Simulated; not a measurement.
## Converging the field response of a BaCeO3 (001), BaO faces film

Aim: a convergence study of the equivalent conductor thickness of a BaCeO3 (001), BaO faces film, with the cost of each setting.

Method: plane-wave DFT, PBE, built-in PAW, in the first sound run; inputs show where later runs differ.

## Step 1: The structure

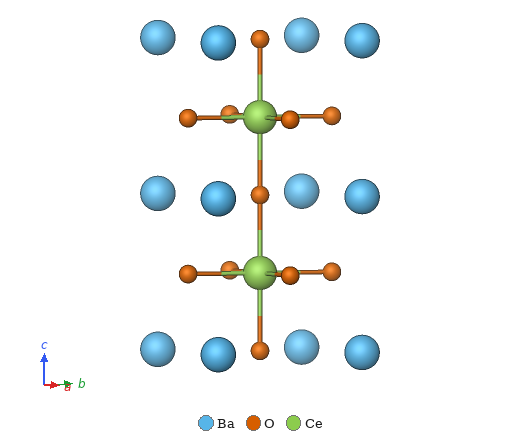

The cell as given, from the side, with the c axis up (barium blue, oxygen orange, cerium green). Some periodic images of atoms are drawn too.

The cell holds 12 atoms: 3 Ba, 7 O and 2 Ce. Its edges and angles: a = 4.440 Å, b = 4.440 Å, c = 26.880 Å, α = 90.0°, β = 90.0°, γ = 90.0°. It derives from BaCeO3 (perovskite BaCeO3). Vacuum lies along c.

## Step 2: Single point, setting first choice

The first choice: the default cutoff of 420 eV, a 6×6×1 mesh, 18 Å of vacuum, 0.1 V/Å and a tight threshold. Each later run changes one input against this one; other functionals and files bring their own cutoffs.

input.yaml

```yaml
crystal:
  lattice:
    - [4.44, 0.0, 0.0]
    - [0.0, 4.44, 0.0]
    - [0.0, 0.0, 26.88]
  atoms:
    - { symbol: Ba, position: [0.0, 0.0, 0.3348214286] }
    - { symbol: O, position: [0.5, 0.5, 0.3348214286] }
    - { symbol: Ce, position: [0.5, 0.5, 0.4174107143] }
    - { symbol: O, position: [0.0, 0.5, 0.4174107143] }
    - { symbol: O, position: [0.5, 0.0, 0.4174107143] }
    - { symbol: Ba, position: [0.0, 0.0, 0.5] }
    - { symbol: O, position: [0.5, 0.5, 0.5] }
    - { symbol: Ce, position: [0.5, 0.5, 0.5825892857] }
    - { symbol: O, position: [0.0, 0.5, 0.5825892857] }
    - { symbol: O, position: [0.5, 0.0, 0.5825892857] }
    - { symbol: Ba, position: [0.0, 0.0, 0.6651785714] }
    - { symbol: O, position: [0.5, 0.5, 0.6651785714] }
kpoints:
  mp_grid: { grid: [6, 6, 1] }
hamiltonian:
  xc: pbe
scf:
  occupations: { method: fixed }
  convergence: { dr2_threshold: 1.0e-10 }
efield:
  axis: 3
  dipole_correction: true
  ramp_position: 0.97
  ramp_width: 0.06
  amplitude: 0.1
output:
  write_potential: true
  write_density: true
  volumetric_format: npy
```

The run is started by

```console
$ dft run input.yaml --threads 4 --pin off --max-ram 6144MiB --backend cpu --events-out ev --progress --plain --runs-dir out
```

Numbers of over 12 decimals in the logs are rounded to 6 here.

The log of the run:

```text
Engine: dft, aarch64-unknown-linux-gnu
Pseudopotentials: kind: paw
Pseudopotential: Ba, paw, valence charge 10, recommended cutoff 420 eV (normal), Ba.paw
Pseudopotential: O, paw, valence charge 6, recommended cutoff 420 eV (normal), O.paw
Pseudopotential: Ce, paw, valence charge 12, recommended cutoff 420 eV (normal), Ce.paw
Functional definition: PBE
  parameter kappa = 0.804
  parameter beta = 0.066725
  exchange = pbe_x(kappa = kappa, mu = beta*pi^2/3)
  correlation = pbe_c(beta = beta)
Crystal: 12 atoms, lattice volume = 529.902 Å³
Basis set: ecut = 420 eV, 10433 PW (Γ)
Bands: 60, of which v1, the nominal top of the filled ones, is band 48 counted from 1 (47 counted from 0)
Symmetry: 8 space group operations
k-points: 10 of 36
Non-local potential: Ba, projectors of the file, l = 0: 3, l = 1: 2, l = 2: 2, l = 3: 2
Non-local potential: O, projectors of the file, l = 0: 2, l = 1: 2, l = 2: 1
Non-local potential: Ce, projectors of the file, l = 0: 3, l = 1: 2, l = 2: 2, l = 3: 3
PAW form: soft (Blöchl's): semilocal exchange-correlation on the pseudo side does not see the compensation charge
PAW one-centre angular grid: Ba, 194 points (default); XC on 64 Gauss nodes
PAW one-centre angular grid: O, 110 points (default); XC on 64 Gauss nodes
PAW one-centre angular grid: Ce, 590 points (default); XC on 64 Gauss nodes
Initial density: superposition of atomic densities (neutral atoms: chi_scale 0, normalization atom, screened)
Initial wavefunctions: pseudopotential atomic-orbital guess
Functional: x = pbe(κ = 0.804, μ = 0.219515), c = pbe(β = 0.066725)
SCF iter   1: F=—  HF=-35008.910344 eV  |F-HF|=—  |Δ(HF+E_count)|=         —  Δρ=1.06e-1  dr2=7.50e1  ethr=3.10e-3  p=0.137 e·Å  D=4.68e-2 V/Å  ΔV_dip=-1.26 eV  dr2_dipole=2.86e-3  V_vac-E_F(+/−)=12.55/11.35 eV  ⟨swp⟩=4.8  Hψ=2217  notcnv=0  defer=58
efield: sawtooth ramp at fractional position 0.9700 (set: `efield.ramp_position`, or a place that a band, a saddle search or an elastic batch's reference lends), width 0.0600; the density the first Hamiltonian is built on has a dipole p = 0.137 e·Å; the dipole correction subtracts the counter field D = 4.68e-2 V/Å, which shifts the + side's vacuum level by -1.26 eV against the − side's; the planar-averaged density in the ramp window peaks in size at 1.1e-6 e/Å³
preconditioner: auto → Resta (q_TF=auto, 2.052 Å⁻¹)  ε∞=2.4  [insulator: Δε(μ)=5.445 eV  Ē_g=12.692 eV  n_scr=80 (ndim 8)  ℏωp=15.0 eV  f_vac=0.496  ε∞_Penn≈2.4  vacuum switching on, ρ_ref=1.2e-2 e/Å³]
SCF iter   2: F=—  HF=-35017.763200 eV  |F-HF|=—  |Δ(HF+E_count)|=    8.85e0  Δρ=4.71e-1  dr2=1.64e3  ethr=3.10e-3  p=0.103 e·Å  D=3.53e-2 V/Å  ΔV_dip=-0.95 eV  dr2_dipole=3.37e0  V_vac-E_F(+/−)=6.65/5.14 eV  ⟨swp⟩=4.1  Hψ=1742  notcnv=0  defer=76  κ⁻¹=1.0e0(r=1)
SCF iter   3: F=—  HF=-34993.169097 eV  |F-HF|=—  |Δ(HF+E_count)|=    2.46e1  Δρ=5.19e-2  dr2=1.38e1  ethr=3.10e-3  p=0.226 e·Å  D=7.71e-2 V/Å  ΔV_dip=-2.07 eV  dr2_dipole=6.07e-2  V_vac-E_F(+/−)=3.14/2.76 eV  ⟨swp⟩=8.5  Hψ=3334  notcnv=0  defer=112  κ⁻¹=7.8e-3(r=2)
SCF iter   4: F=—  HF=-34991.262363 eV  |F-HF|=—  |Δ(HF+E_count)|=    1.91e0  Δρ=3.77e-2  dr2=9.39e0  ethr=3.10e-3  p=0.170 e·Å  D=5.81e-2 V/Å  ΔV_dip=-1.56 eV  dr2_dipole=1.34e-2  V_vac-E_F(+/−)=3.57/2.67 eV  ⟨swp⟩=3.5  Hψ=1640  notcnv=0  defer=92  κ⁻¹=2.9e-4(r=3)
SCF iter   5: F=—  HF=-34990.057330 eV  |F-HF|=—  |Δ(HF+E_count)|=    1.21e0  Δρ=2.54e-2  dr2=5.18e0  ethr=3.10e-3  p=0.172 e·Å  D=5.88e-2 V/Å  ΔV_dip=-1.58 eV  dr2_dipole=1.96e-2  V_vac-E_F(+/−)=2.32/1.44 eV  ⟨swp⟩=4.7  Hψ=1236  notcnv=0  defer=88  κ⁻¹=2.1e-4(r=4)
SCF iter   6: F=—  HF=-34989.584878 eV  |F-HF|=—  |Δ(HF+E_count)|=   4.72e-1  Δρ=2.00e-2  dr2=3.20e0  ethr=3.10e-3  p=0.155 e·Å  D=5.29e-2 V/Å  ΔV_dip=-1.42 eV  dr2_dipole=8.68e-3  V_vac-E_F(+/−)=2.57/1.53 eV  ⟨swp⟩=3.0  Hψ=900  notcnv=0  defer=90  κ⁻¹=4.6e-6(r=5)
SCF iter   7: F=—  HF=-34989.189359 eV  |F-HF|=—  |Δ(HF+E_count)|=   3.96e-1  Δρ=1.42e-2  dr2=1.45e0  ethr=3.10e-3  p=0.142 e·Å  D=4.86e-2 V/Å  ΔV_dip=-1.31 eV  dr2_dipole=4.35e-3  V_vac-E_F(+/−)=3.22/2.07 eV  ⟨swp⟩=3.3  Hψ=953  notcnv=0  defer=93  κ⁻¹=2.4e-6(r=6)
SCF iter   8: F=—  HF=-34989.088430 eV  |F-HF|=—  |Δ(HF+E_count)|=   1.01e-1  Δρ=1.11e-2  dr2=9.14e-1  ethr=1.51e-3  p=0.137 e·Å  D=4.67e-2 V/Å  ΔV_dip=-1.26 eV  dr2_dipole=2.93e-3  V_vac-E_F(+/−)=3.22/2.02 eV  ⟨swp⟩=2.9  Hψ=730  notcnv=0  defer=94  κ⁻¹=2.8e-7(r=7)
SCF iter   9: F=—  HF=-34988.977895 eV  |F-HF|=—  |Δ(HF+E_count)|=   1.11e-1  Δρ=6.39e-3  dr2=3.30e-1  ethr=9.52e-4  p=0.127 e·Å  D=4.32e-2 V/Å  ΔV_dip=-1.16 eV  dr2_dipole=1.08e-3  V_vac-E_F(+/−)=3.34/2.04 eV  ⟨swp⟩=3.3  Hψ=1031  notcnv=0  defer=89  κ⁻¹=2.3e-7(r=8)
SCF iter  10: F=—  HF=-34988.919060 eV  |F-HF|=—  |Δ(HF+E_count)|=   5.88e-2  Δρ=6.03e-4  dr2=1.77e-3  ethr=3.43e-4  p=0.113 e·Å  D=3.87e-2 V/Å  ΔV_dip=-1.04 eV  dr2_dipole=1.05e-5  V_vac-E_F(+/−)=3.61/2.19 eV  ⟨swp⟩=4.7  Hψ=1365  notcnv=0  defer=89  κ⁻¹=1.5e-7(r=8)
[...]
SCF iter  12: F=—  HF=-34988.919247 eV  |F-HF|=—  |Δ(HF+E_count)|=   7.11e-4  Δρ=7.28e-4  dr2=3.65e-3  ethr=1.85e-6  p=0.113 e·Å  D=3.86e-2 V/Å  ΔV_dip=-1.04 eV  dr2_dipole=5.45e-6  V_vac-E_F(+/−)=3.61/2.19 eV  ⟨swp⟩=4.7  Hψ=1426  notcnv=0  defer=98  κ⁻¹=6.9e-5(r=8)
SCF iter  13: F=—  HF=-34988.918727 eV  |F-HF|=—  |Δ(HF+E_count)|=   5.20e-4  Δρ=1.45e-4  dr2=1.30e-4  ethr=1.85e-6  p=0.112 e·Å  D=3.82e-2 V/Å  ΔV_dip=-1.03 eV  dr2_dipole=3.92e-7  V_vac-E_F(+/−)=3.62/2.19 eV  ⟨swp⟩=3.7  Hψ=1192  notcnv=0  defer=91  κ⁻¹=2.3e-5(r=8)
SCF iter  14: F=—  HF=-34988.918704 eV  |F-HF|=—  |Δ(HF+E_count)|=   2.28e-5  Δρ=5.67e-5  dr2=2.13e-5  ethr=1.35e-7  p=0.112 e·Å  D=3.83e-2 V/Å  ΔV_dip=-1.03 eV  dr2_dipole=8.02e-10  V_vac-E_F(+/−)=3.62/2.19 eV  ⟨swp⟩=2.0  Hψ=724  notcnv=0  defer=88  κ⁻¹=8.0e-6(r=8)
SCF iter  15: F=—  HF=-34988.918706 eV  |F-HF|=—  |Δ(HF+E_count)|=   2.17e-6  Δρ=1.38e-5  dr2=7.43e-7  ethr=2.21e-8  p=0.112 e·Å  D=3.83e-2 V/Å  ΔV_dip=-1.03 eV  dr2_dipole=5.42e-10  V_vac-E_F(+/−)=3.62/2.19 eV  ⟨swp⟩=2.4  Hψ=861  notcnv=0  defer=65  κ⁻¹=1.7e-6(r=8)
SCF iter  16: F=—  HF=-34988.918593 eV  |F-HF|=—  |Δ(HF+E_count)|=   1.14e-4  Δρ=8.48e-6  dr2=3.27e-7  ethr=7.74e-10  p=0.112 e·Å  D=3.83e-2 V/Å  ΔV_dip=-1.03 eV  dr2_dipole=2.07e-10  V_vac-E_F(+/−)=3.62/2.19 eV  ⟨swp⟩=2.0  Hψ=974  notcnv=0  defer=62  κ⁻¹=8.9e-7(r=8)
SCF iter  17: F=—  HF=-34988.918593 eV  |F-HF|=—  |Δ(HF+E_count)|=   9.93e-9  Δρ=2.68e-6  dr2=4.24e-8  ethr=3.40e-10  p=0.112 e·Å  D=3.83e-2 V/Å  ΔV_dip=-1.03 eV  dr2_dipole=8.38e-11  V_vac-E_F(+/−)=3.62/2.19 eV  ⟨swp⟩=2.1  Hψ=835  notcnv=0  defer=62  κ⁻¹=1.3e-7(r=8)
SCF iter  18: F=—  HF=-34988.918593 eV  |F-HF|=—  |Δ(HF+E_count)|=   7.76e-9  Δρ=1.81e-6  dr2=1.83e-8  ethr=4.41e-11  p=0.112 e·Å  D=3.83e-2 V/Å  ΔV_dip=-1.03 eV  dr2_dipole=2.26e-12  V_vac-E_F(+/−)=3.62/2.19 eV  ⟨swp⟩=2.1  Hψ=1062  notcnv=0  defer=62  κ⁻¹=9.3e-7(r=8)
SCF iter  19: F=—  HF=-34988.918593 eV  |F-HF|=—  |Δ(HF+E_count)|=  6.77e-10  Δρ=6.41e-7  dr2=1.80e-9  ethr=1.91e-11  p=0.112 e·Å  D=3.83e-2 V/Å  ΔV_dip=-1.03 eV  dr2_dipole=2.82e-13  V_vac-E_F(+/−)=3.62/2.19 eV  ⟨swp⟩=2.0  Hψ=769  notcnv=0  defer=62  κ⁻¹=8.7e-8(r=8)
SCF iter  20: F=—  HF=-34988.918593 eV  |F-HF|=—  |Δ(HF+E_count)|=  7.35e-10  Δρ=3.42e-7  dr2=5.11e-10  ethr=1.87e-12  p=0.112 e·Å  D=3.83e-2 V/Å  ΔV_dip=-1.03 eV  dr2_dipole=3.09e-12  V_vac-E_F(+/−)=3.62/2.19 eV  ⟨swp⟩=2.0  Hψ=771  notcnv=0  defer=62  κ⁻¹=1.6e-7(r=8)
SCF iter  21: F=-34988.918593 eV  HF=-34988.918593 eV  |F-HF|=1.60e-10  |Δ(HF+E_count)|=  3.20e-10  Δρ=1.11e-7  dr2=5.19e-11  ethr=1.00e-12  p=0.112 e·Å  D=3.83e-2 V/Å  ΔV_dip=-1.03 eV  dr2_dipole=1.56e-13  V_vac-E_F(+/−)=3.62/2.19 eV  ⟨swp⟩=18.9  Hψ=4014  notcnv=0
SCF 1 converged in 21 iterations: F = -34988.918593 eV  dr2 = 5.19e-11
  greatest PAW one-centre occupation: 0.989 electrons in one spin orbital (limit 2), on the Ce atom at site 2 (counted from 0), in its partial waves of l = 0
WARN: The output density's exchange-correlation potential varies sharply where the density is thin. Do not read a vacuum level from v_tot or v_xc, or from such a field of the output density. On a cell that repeats whose density bears no net charge and no dipole along the vacuum's axis use v_es (v_loc + v_h of the components); under efield.dipole_correction with no amplitude use v_es + v_field, which holds any externa [...]
SCF converged after 21 iterations
Stability not checked: this state was not tested for a lower state beside it, because the mixer in use, unlike msr1, does not test its closes by its own steps (another_mixer; see scf.mixing.algorithm and scf.lower_state_search)
Free energy (F): -34988.918593 eV
Harris-Foulkes:  -34988.918593 eV  (|F-HF|=1.60e-10)
Internal energy: -34988.918593 eV  (E = F + TS)
E sigma→0 (E₀):  -34988.918593 eV
Fermi energy:    2.037060 eV
Dipole field:    D = 0.038286 V/Å  (p = 0.112116 e·Å, saw-weighted, corrected)
Work function:   not extracted (applied field tilts the vacuum); planar V_es + V_field profile in the machine report
Levels:          The Fermi level and band energies are counted from a zero that moves with the ramp; work functions are not
--- Per-component energies (eV) ---
  E_band       = -769.527605
  E_kinetic    = 2499.887152
  E_local      = -74423.763999  (includes V_loc(G=0)·N_el)
  E_nonlocal   = 379.588045
  E_hartree    = 36313.821258
  E_xc         = -1485.955176
  E_vxc        = -1584.786270  (∫ρ·V_xc dr)
  E_paw        = -27721.380786  (= ΣΔE_a)
  E_vpaw       = -268.104776  (= ΣTr[D̂ρ^β])
  E_aug_tail   = 0.016763  (compensation charges beyond the density's cutoff)
  E_efield     = -0.009065  (sawtooth field / dipole correction)
  E_vefield    = -0.006919  (∫n·V_field dr)
  E_ewald      = 29448.877216
  E_smearing   = -0.000000  (= −TS)
  E_closure    = 0.000000  (closes the sum)
  Σ components = -34988.918593   (vs F -34988.918593, Δ=0.00e0)
--- Band table (eV; the first three rows and the last of 10) ---
  k-point 0: bands = [... 44 lower, 1.9254, 2.0073, 2.0371, 2.0371, 3.6880, 4.1423, 4.4431, 4.5339, ... 8 higher]
  k-point 1: bands = [... 44 lower, 1.5049, 1.8961, 1.9780, 1.9999, 3.8859, 4.3376, 4.4461, 4.5314, ... 8 higher]
  k-point 2: bands = [... 44 lower, 1.5086, 1.8524, 1.9282, 1.9442, 4.4099, 4.4428, 4.5290, 4.6491, ... 8 higher]
  k-point 9: bands = [... 44 lower, 1.5845, 1.6458, 1.6458, 1.9361, 4.4396, 4.5297, 4.5498, 4.5652, ... 8 higher]
```

Elapsed: 18 s, on 4 threads of Arm Neoverse V2, shared host; peak memory 1.1 GiB; 66 s of CPU time.

Numbers from this step:

```
gap on the k-mesh                       : 1.651 eV
dipole along the normal                 : 0.1121 e·Å
equivalent conductor thickness p/(ε₀AE) : 10.29 Å
```

Running mean over 4.44 Å of the planar mean, with the applied field; the ramp of the sawtooth is left out. Table of electron's electrostatic potential energy less the highest filled level by z:

| z (Å) | electron's electrostatic potential energy less the highest filled level (eV) |
| --- | --- |
| 4 | 2.50 |
| 5 | 2.57 |
| 6 | 2.35 |
| 7 | 0.485 |
| 8 | -0.648 |
| 9 | -2.46 |
| 10 | -4.20 |
| 11 | -4.21 |
| 12 | -4.16 |
| 13 | -4.13 |
| 14 | -4.11 |
| 15 | -4.11 |
| 16 | -4.13 |
| 17 | -4.03 |
| 18 | -1.93 |
| 19 | -0.341 |
| 20 | 1.11 |
| 21 | 2.94 |
| 22 | 3.26 |
| 23 | 3.37 |

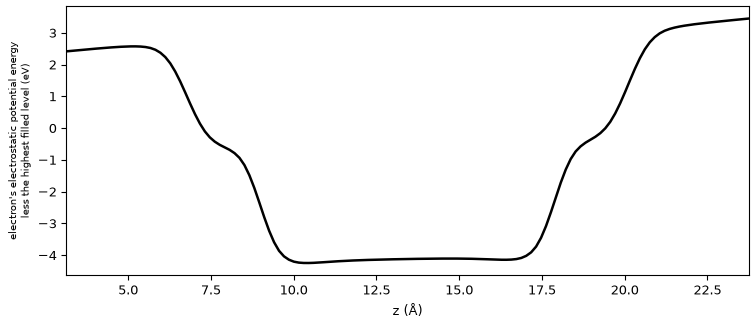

Electron's electrostatic potential energy less the highest filled level against z.

The dipole corresponds to a conductor 10.291 Å thick.

## Step 3: Single point, box 26.9 Å

Changes to input.yaml since step 2:

```diff
@@ -31,2 +31,4 @@
   amplitude: 0.1
+basis:
+  ecutwfc: "250 eV"
 output:
```

The log of the run:

```text
Warning: basis.ecutwfc = 250 eV is below the records' recommended 420 eV, and the density's cutoff is lower with it unless basis.ecutrho_ratio is high enough to keep the records' density cutoff: compare with a run at a higher cutoff
[...]
Crystal: 12 atoms, lattice volume = 529.902 Å³
Basis set: ecut = 250 eV, 4729 PW (Γ)
[...]
k-point 0: bands = [... 44 lower, 1.8812, 1.9766, 2.0161, 2.0161, 3.6404, 4.0993, 4.3757, 4.4808, ... 8 higher]
  k-point 1: bands = [... 44 lower, 1.4667, 1.8502, 1.9446, 1.9614, 3.8375, 4.2937, 4.3741, 4.4616, ... 8 higher]
  k-point 2: bands = [... 44 lower, 1.5288, 1.8112, 1.8913, 1.8979, 4.3631, 4.3720, 4.4618, 4.5689, ... 8 higher]
  k-point 9: bands = [... 44 lower, 1.6072, 1.6382, 1.6382, 1.8997, 4.3695, 4.4710, 4.4760, 4.4951, ... 8 higher]
[key lines of the parts left out:]
SCF converged after 21 iterations
Free energy (F): -34975.206873 eV
Fermi energy:    2.016093 eV
Dipole field:    D = 0.038485 V/Å  (p = 0.112701 e·Å, saw-weighted, corrected)
```

It took 7.1 s on 4 threads; peak memory 0.68 GiB.

The dipole corresponds to a conductor 10.345 Å thick, +0.52 % from the first choice, at 0.41 times its CPU time.

## Step 4: Run, box 26.9 Å

Changes to input.yaml since step 3:

```diff
@@ -32,3 +32,3 @@
 basis:
-  ecutwfc: "250 eV"
+  ecutwfc: "330 eV"
 output:
```

The log of the run:

```text
[...]
Crystal: 12 atoms, lattice volume = 529.902 Å³
Basis set: ecut = 330 eV, 7271 PW (Γ)
Bands: 60, of which v1, the nominal top of the filled ones, is band 48 counted from 1 (47 counted from 0)
Symmetry: 8 space group operations
k-points: 10 of 36
[...]
k-point 0: bands = [... 44 lower, 1.9234, 2.0052, 2.0361, 2.0361, 3.6791, 4.1351, 4.4424, 4.5332, ... 8 higher]
  k-point 1: bands = [... 44 lower, 1.5053, 1.8951, 1.9763, 2.0000, 3.8772, 4.3307, 4.4454, 4.5308, ... 8 higher]
  k-point 2: bands = [... 44 lower, 1.5052, 1.8516, 1.9271, 1.9434, 4.4025, 4.4419, 4.5282, 4.6490, ... 8 higher]
  k-point 9: bands = [... 44 lower, 1.5809, 1.6417, 1.6417, 1.9338, 4.4390, 4.5289, 4.5494, 4.5650, ... 8 higher]
[key lines of the parts left out:]
SCF converged after 21 iterations
Free energy (F): -34987.684602 eV
Fermi energy:    2.036149 eV
Dipole field:    D = 0.038301 V/Å  (p = 0.112163 e·Å, saw-weighted, corrected)
```

It took 18 s on 4 threads; peak memory 0.84 GiB.

The dipole corresponds to a conductor 10.295 Å thick, +0.04 % from the first choice, at 0.83 times its CPU time.

## Step 5: Run, box 26.9 Å (run 2)

Changes to input.yaml since step 4:

```diff
@@ -32,3 +32,3 @@
 basis:
-  ecutwfc: "330 eV"
+  ecutwfc: "600 eV"
 output:
```

The log of the run:

```text
[...]
Crystal: 12 atoms, lattice volume = 529.902 Å³
Basis set: ecut = 600 eV, 17683 PW (Γ)
Bands: 60, of which v1, the nominal top of the filled ones, is band 48 counted from 1 (47 counted from 0)
Symmetry: 8 space group operations
k-points: 10 of 36
[...]
k-point 0: bands = [... 44 lower, 1.9260, 2.0077, 2.0377, 2.0377, 3.6894, 4.1430, 4.4426, 4.5334, ... 8 higher]
  k-point 1: bands = [... 44 lower, 1.5052, 1.8966, 1.9783, 2.0005, 3.8872, 4.3384, 4.4456, 4.5309, ... 8 higher]
  k-point 2: bands = [... 44 lower, 1.5087, 1.8528, 1.9285, 1.9447, 4.4110, 4.4423, 4.5286, 4.6486, ... 8 higher]
  k-point 9: bands = [... 44 lower, 1.5847, 1.6460, 1.6460, 1.9363, 4.4391, 4.5292, 4.5494, 4.5647, ... 8 higher]
[key lines of the parts left out:]
SCF converged after 21 iterations
Free energy (F): -34988.961617 eV
Fermi energy:    2.037748 eV
Dipole field:    D = 0.038283 V/Å  (p = 0.112108 e·Å, saw-weighted, corrected)
```

Run time: 30 s. Hardware: 4 threads; peak memory 1.7 GiB.

The dipole corresponds to a conductor 10.290 Å thick, -0.01 % from the first choice, at 1.8 times its CPU time.

## Step 6: Single point, box 26.9 Å (run 2)

Changes to input.yaml since step 5:

```diff
@@ -19,3 +19,3 @@
 kpoints:
-  mp_grid: { grid: [6, 6, 1] }
+  mp_grid: { grid: [1, 1, 1] }
 hamiltonian:
@@ -31,4 +31,2 @@
   amplitude: 0.1
-basis:
-  ecutwfc: "600 eV"
 output:
```

The log of the run:

```text
[...]
Crystal: 12 atoms, lattice volume = 529.902 Å³
Basis set: ecut = 420 eV, 10433 PW (Γ)
Bands: 60, of which v1, the nominal top of the filled ones, is band 48 counted from 1 (47 counted from 0)
Symmetry: 8 space group operations
k-points: 1
[...]
Internal energy: -34976.994596 eV  (E = F + TS)
E sigma→0 (E₀):  -34976.994596 eV
Fermi energy:    2.133857 eV
Dipole field:    D = 0.045525 V/Å  (p = 0.133318 e·Å, saw-weighted, corrected)
Work function:   not extracted (applied field tilts the vacuum); planar V_es + V_field profile in the machine report
[...]
--- Band table (eV) ---
  k-point 0: bands = [... 44 lower, 1.8874, 1.9873, 1.9873, 2.1339, 3.6996, 4.0363, 5.0210, 5.0217, ... 8 higher]
[key lines of the parts left out:]
SCF converged after 26 iterations
Free energy (F): -34976.994596 eV
```

Wall time 2.2 s (4 threads); peak memory 0.48 GiB.

The dipole corresponds to a conductor 12.237 Å thick, +18.91 % from the first choice, at 0.11 times its CPU time.

## Step 7: Single point, box 26.9 Å (run 3)

Changes to input.yaml since step 6:

```diff
@@ -19,3 +19,3 @@
 kpoints:
-  mp_grid: { grid: [1, 1, 1] }
+  mp_grid: { grid: [2, 2, 1] }
 hamiltonian:
```

The log of the run:

```text
[...]
Crystal: 12 atoms, lattice volume = 529.902 Å³
Basis set: ecut = 420 eV, 10433 PW (Γ)
Bands: 60, of which v1, the nominal top of the filled ones, is band 48 counted from 1 (47 counted from 0)
Symmetry: 8 space group operations
k-points: 3 of 4
[...]
Work function:   not extracted (applied field tilts the vacuum); planar V_es + V_field profile in the machine report
[...]
--- Band table (eV) ---
  k-point 0: bands = [... 44 lower, 1.9045, 2.0163, 2.0163, 2.0349, 3.6974, 4.1500, 4.5589, 4.6510, ... 8 higher]
  k-point 1: bands = [... 44 lower, 1.5662, 1.8168, 1.9048, 1.9456, 4.5535, 4.6452, 4.7449, 4.7566, ... 8 higher]
  k-point 2: bands = [... 44 lower, 1.5283, 1.6490, 1.6490, 1.9766, 4.5560, 4.6471, 4.6801, 4.6957, ... 8 higher]
[key lines of the parts left out:]
SCF converged after 22 iterations
Free energy (F): -34988.836268 eV
Fermi energy:    2.034903 eV
Dipole field:    D = 0.038636 V/Å  (p = 0.113142 e·Å, saw-weighted, corrected)
```

The job ended after 3.6 s (4 threads; peak memory 0.84 GiB).

The dipole corresponds to a conductor 10.385 Å thick, +0.91 % from the first choice, at 0.20 times its CPU time.

[end of part 1 of 3]

[Logs are printed without paths, hosts, clocks, repeated set-up lines and the standing remarks that a program may print on its own settings, such as how far it seeks lower states.]

[Hosts, paths, dates, database ids (printed as entryN), source tags and the programs' standing remarks are cut or masked in the printed files.]

[Maps of the electrostatic potential energy from the program leave out the sawtooth potential of an applied field or a dipole correction, so their vacuum need not be flat; planar profiles and work functions include it.]
